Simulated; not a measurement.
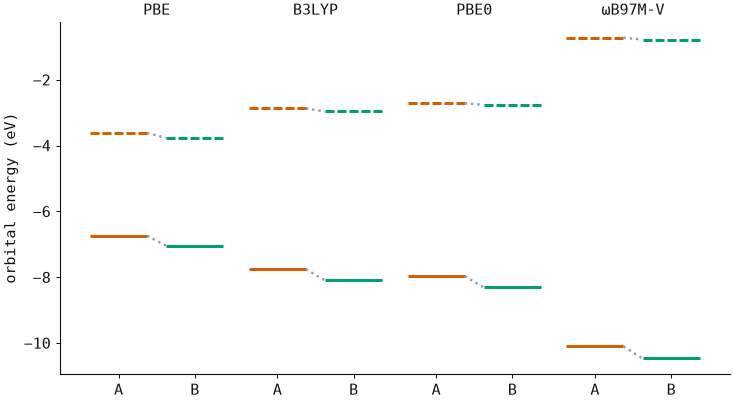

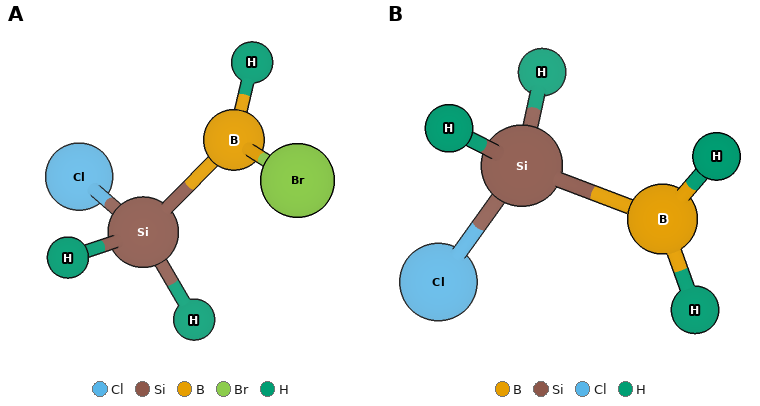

One change: A, BSiH₃BrCl (SMILES Cl[SiH2]BBr), becomes B, BSiH₄Cl (SMILES B[SiH2]Cl). Br on B is replaced by H. HOMO (solid) and LUMO (dashed) computed in def2-TZVPP at PBE0-D4/def2-TZVP geometries, both minima by their frequencies, gas phase.

Q: What does the change do to HOMO and LUMO?

A: PBE: the HOMO falls by 0.30 eV, the LUMO falls by 0.16 eV, and the separation goes from 3.13 to 3.27 eV. B3LYP: the HOMO falls by 0.34 eV, the LUMO falls by 0.09 eV, and the separation goes from 4.89 to 5.13 eV. PBE0: the HOMO falls by 0.34 eV, the LUMO falls by 0.04 eV, and the separation goes from 5.26 to 5.55 eV. ωB97M-V: the HOMO falls by 0.37 eV, the LUMO falls by 0.05 eV, and the separation goes from 9.38 to 9.69 eV.

Q: Do the functionals agree on the effect?

A: They agree on the direction for both levels; the HOMO shift lies between −0.37 and −0.30 eV and the LUMO shift between −0.16 and −0.04 eV, while the separations themselves differ by up to 6.4 eV between functionals.

Note: one conformer of each flexible molecule.
